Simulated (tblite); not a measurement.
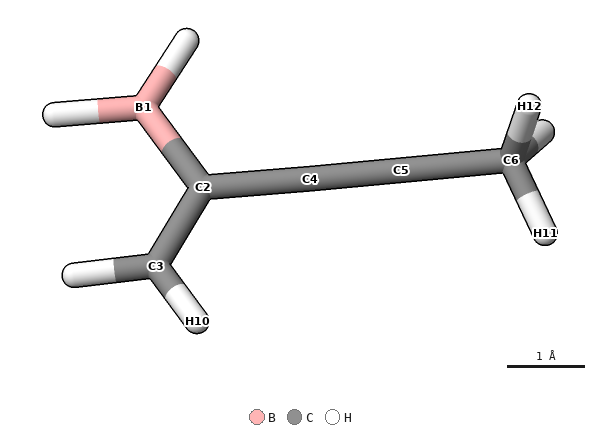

Fig. 1: The structure as given in the input (stick view, seen at a tilt; atoms are numbered from 1 in the order of the input).

C₅H₇B: frequency calculation

- system: C₅H₇B
- method: GFN2-xTB harmonic vibrations, gas phase (tblite 0.8.0)

It belongs to a series of runs on one base structure; here: H on C replaced by propynyl.

**The input**
```
{"job": {"kind": "ir", "xc": "GFN2-xTB", "basis": "xTB"}, "charge": 0, "multiplicity": 1}
B      2.038314    -0.968542     0.759069
C      1.235888     0.107263    -0.018321
C      1.838065     1.110951    -0.684274
C     -0.183308     0.036858    -0.034802
C     -1.383979    -0.038969    -0.039701
C     -2.827174    -0.126651    -0.043532
H      1.484290    -1.829559     1.323797
H      3.206199    -0.908449     0.772248
H      2.910972     1.204230    -0.700127
H      1.279814     1.859368    -1.227126
H     -3.235973     0.395846    -0.908752
H     -3.227523     0.328471     0.862793
H     -3.139973    -1.170330    -0.078999
```

The first line tells a small driver script what to run in tblite; the rest is the geometry in Å.

Run as:
```bash
OMP_NUM_THREADS=1 python <driver script> task.json out
```

**The program's output**
```
mode    cm-1     km/mol
  1     -26.4      0.18
  2     113.4      1.21
  3     139.1      0.03
  4     153.4      2.70
  5     262.6      1.37
  6     298.2      0.17
  7     318.4      0.05
  8     419.3      0.29
  9     489.9      0.53
 10     667.7      6.61
 11     681.9      0.04
 12     820.0    154.80
 13     847.6      9.67
 14     904.9     41.53
 15     925.6     11.99
 16    1018.6     11.76
 17    1028.7      7.10
 18    1078.6     17.47
 19    1188.8     48.11
 20    1305.0     56.35
 21    1389.2      5.20
 22    1400.7      1.90
 23    1456.2      5.07
 24    1457.5      5.07
 25    1593.1     34.54
 26    2369.7     57.69
 27    2640.3    122.63
 28    2676.1    125.72
 29    2994.9     25.55
 30    2996.6     25.92
 31    3005.2     36.89
 32    3077.1     26.69
 33    3118.0     31.54
```

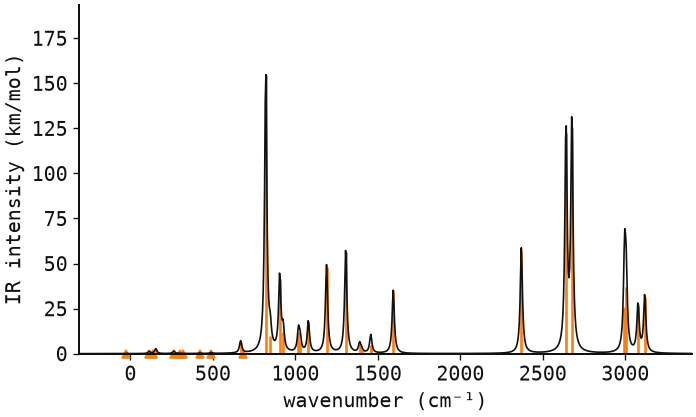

Fig. 2: Harmonic infrared spectrum, unscaled: sticks (degenerate modes added up, dark ones marked on the axis) with a Lorentzian envelope of 16 cm⁻¹ full width, scaled to the tallest stick; imaginary modes are drawn at negative wavenumbers. 33 modes from 26i to 3118 cm⁻¹, 1 imaginary beyond 8i (26i cm⁻¹): not a clean minimum; so soft a mode can be a shallow saddle, an incomplete relaxation or noise of the force constants. The strongest line is at 820 cm⁻¹ (155 km/mol).

**Key numbers**

```csv
quantity,value
outcome,converged
total energy,−419.0476 eV
zero-point energy,61.2370 kcal/mol
hardware,"1 CPU thread, shared host"
peak memory,0.18 GiB
```

Timing: the GFN2-xTB harmonic vibrations run behind this (13 atoms in its input) took 0.42 s on one thread of Arm Neoverse N1. The machine was shared with other jobs, which can slow a run.
